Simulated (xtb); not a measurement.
**GFN0-xTB run of C2H7FSeSi (SMILES FC[Se]C[SiH3])**

What is the vertical singlet–triplet gap of C2H7FSeSi at GFN0-xTB? 

The calculation is run with xtb 6.7.1.

17 further runs of the same task are left out: 17 set aside as unsound or not needed.

**1. Starting point**

C2H7FSeSi: 12 atoms, total charge 0, spin state singlet. As SMILES, `FC[Se]C[SiH3]`. Geometry: a GFN2-xTB relaxation, a rough one for these elements and not checked as a minimum. This is one conformer, not always the lowest.

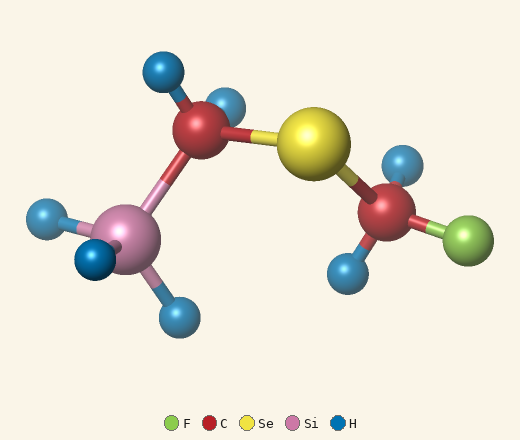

Viewed from a chosen angle; fluorine green, carbon red, selenium yellow, silicon pink, hydrogen blue.

**2. Energy and forces at GFN0-xTB**

input.xyz reads:

```xyz
12
C2H7FSeSi
F     -2.541140     0.684570     1.930410
C     -1.798480     0.435790     0.828020
Se    -0.643520    -1.130490     1.156370
C      0.349100    -0.988890    -0.538370
Si     1.731580     0.327170    -0.492560
H     -2.478990     0.220970    -0.003700
H     -1.177570     1.313640     0.622210
H      0.769850    -1.980680    -0.698210
H     -0.390730    -0.812830    -1.319650
H      1.146340     1.640370    -0.213620
H      2.684750    -0.043350     0.548550
H      2.348820     0.333750    -1.819440
```

The run is started by

```bash
$ xtb input.xyz --gfn 0 --json --grad > input.out
```

What it wrote:

```text
* xtb version 6.7.1
[...]
          :  # basis functions                  46          :
[...]
          :  # electrons                        32          :
[...]
 Zeroth order Hamiltonian       ...        0 min,  0.000 sec ( 11.417%)
[...]
         ::                     SUMMARY                     ::
         :::::::::::::::::::::::::::::::::::::::::::::::::::::
         :: total energy             -17.071092314659 Eh    ::
         :: gradient norm              0.019674588883 Eh/a0 ::
         :: HOMO-LUMO gap              3.658160825506 eV    ::
         ::.................................................::
         :: H0 energy                -17.126060689144 Eh    ::
         :: repulsion energy           0.141297535922 Eh    ::
         :: electrostat energy        -0.070623104666 Eh    ::
         :: -> Gsolv                   0.000000000000 Eh    ::
         ::    -> Gsasa                0.000000000000 Eh    ::
         ::    -> Gshift               0.000000000000 Eh    ::
         :: dispersion energy         -0.003295963812 Eh    ::
         :: short-range corr.         -0.012410092959 Eh    ::
         :: add. restraining           0.000000000000 Eh    ::
         :: total charge              -0.000000000000 e     ::
         :::::::::::::::::::::::::::::::::::::::::::::::::::::
[...]
        16        2.0000           -0.3931665             -10.6986 (HOMO)
        17                         -0.2587316              -7.0404 (LUMO)
[...]
     #   Z          covCN         q      C6AA      α(0)
     1   9 F        0.806    -0.233    11.628     3.928
     2   6 C        3.595     0.177    20.377     6.599
     3  34 Se       2.020    -0.183   233.747    26.712
     4   6 C        3.687    -0.363    31.805     8.165
     5  14 Si       3.697     0.501   137.365    21.666
     6   1 H        0.924     0.042     2.418     2.432
     7   1 H        0.924     0.036     2.497     2.471
     8   1 H        0.925     0.147     1.415     1.860
     9   1 H        0.925     0.131     1.526     1.932
    10   1 H        0.918    -0.086     5.092     3.529
    11   1 H        0.919    -0.077     4.818     3.433
    12   1 H        0.918    -0.093     5.341     3.615
[...]
          | TOTAL ENERGY              -17.071092314659 Eh   |
          | GRADIENT NORM               0.019674588883 Eh/α |
          | HOMO-LUMO GAP               3.658160825506 eV   |
           -------------------------------------------------
[...]
```

Standard error:

```text
normal termination of xtb
```

Wall time 0.042 s (1 thread of Intel Xeon Platinum 8259CL at 2.50GHz (Skylake/Cascade Lake), shared host).

**3. The triplet**

in.coord reads:

```
$coord angs
    -2.5411400     0.6845700     1.9304100  F
    -1.7984800     0.4357900     0.8280200  C
    -0.6435200    -1.1304900     1.1563700  Se
     0.3491000    -0.9888900    -0.5383700  C
     1.7315800     0.3271700    -0.4925600  Si
    -2.4789900     0.2209700    -0.0037000  H
    -1.1775700     1.3136400     0.6222100  H
     0.7698500    -1.9806800    -0.6982100  H
    -0.3907300    -0.8128300    -1.3196500  H
     1.1463400     1.6403700    -0.2136200  H
     2.6847500    -0.0433500     0.5485500  H
     2.3488200     0.3337500    -1.8194400  H
$end
```

The run is started by

```bash
$ xtb in.coord --uhf 2 --gfn 0 --grad | tee out.txt
```

What it wrote:

```text
* xtb version 6.7.1
[...]
          :  # basis functions                  46          :
[...]
          :  # electrons                        32          :
[...]
 Zeroth order Hamiltonian       ...        0 min,  0.001 sec ( 11.910%)
[...]
         ::                     SUMMARY                     ::
         :::::::::::::::::::::::::::::::::::::::::::::::::::::
         :: total energy             -16.936657378089 Eh    ::
         :: gradient norm              0.091196205532 Eh/a0 ::
         :: HOMO-LUMO gap              0.872863780811 eV    ::
         ::.................................................::
         :: H0 energy                -16.991625752575 Eh    ::
         :: repulsion energy           0.141297535922 Eh    ::
         :: electrostat energy        -0.070623104666 Eh    ::
         :: -> Gsolv                   0.000000000000 Eh    ::
         ::    -> Gsasa                0.000000000000 Eh    ::
         ::    -> Gshift               0.000000000000 Eh    ::
         :: dispersion energy         -0.003295963812 Eh    ::
         :: short-range corr.         -0.012410092959 Eh    ::
         :: add. restraining           0.000000000000 Eh    ::
         :: total charge              -0.000000000000 e     ::
         :::::::::::::::::::::::::::::::::::::::::::::::::::::
[...]
        17        1.0000           -0.2587316              -7.0404 (HOMO)
        18                         -0.2266544              -6.1676 (LUMO)
[...]
     #   Z          covCN         q      C6AA      α(0)
     1   9 F        0.806    -0.233    11.628     3.928
     2   6 C        3.595     0.177    20.377     6.599
     3  34 Se       2.020    -0.183   233.747    26.712
     4   6 C        3.687    -0.363    31.805     8.165
     5  14 Si       3.697     0.501   137.365    21.666
     6   1 H        0.924     0.042     2.418     2.432
     7   1 H        0.924     0.036     2.497     2.471
     8   1 H        0.925     0.147     1.415     1.860
     9   1 H        0.925     0.131     1.526     1.932
    10   1 H        0.918    -0.086     5.092     3.529
    11   1 H        0.919    -0.077     4.818     3.433
    12   1 H        0.918    -0.093     5.341     3.615
[...]
          | TOTAL ENERGY              -16.936657378089 Eh   |
          | GRADIENT NORM               0.091196205532 Eh/α |
          | HOMO-LUMO GAP               0.872863780811 eV   |
           -------------------------------------------------
[...]
```

Standard error:

```text
normal termination of xtb
```

Run time: 0.042 s. Hardware: 1 thread of Intel Xeon Platinum 8259CL at 2.50GHz (Skylake/Cascade Lake), shared host.

**4. What came out**

At GFN0-xTB:

| quantity | value |
| --- | --- |
| singlet: total energy | -17.07109 Eh |
| singlet: dipole moment | 3.22 D |
| singlet: HOMO energy | -10.70 eV |
| singlet: LUMO energy | -7.04 eV |
| singlet: HOMO–LUMO gap | 3.66 eV |
| singlet: dispersion energy | -8.65 kJ/mol |
| singlet: largest force on an atom | 0.507 eV/Å |
| singlet: mean polarisability (D4 model) | 86.3 bohr³ |
| triplet: total energy | -16.93666 Eh |
| triplet: dipole moment | 2.67 D |
| triplet: HOMO energy (partly filled) | -7.04 eV |
| triplet: LUMO energy | -6.17 eV |
| triplet: dispersion energy | -8.65 kJ/mol |
| triplet: largest force on an atom | 3.902 eV/Å |
| triplet: mean polarisability (D4 model) | 86.3 bohr³ |
| vertical energy of the triplet above the singlet | 3.658 eV |

What this shows: The method runs without spin polarisation, so open shells lack the exchange term that lowers high spin: such gaps come out too high and can have the wrong sign. The largest force (singlet) is 0.51 eV/Å: the shape isn't a stationary point for this species at this level. At this shape the triplet lies 3.66 eV (84 kcal/mol) above the singlet.
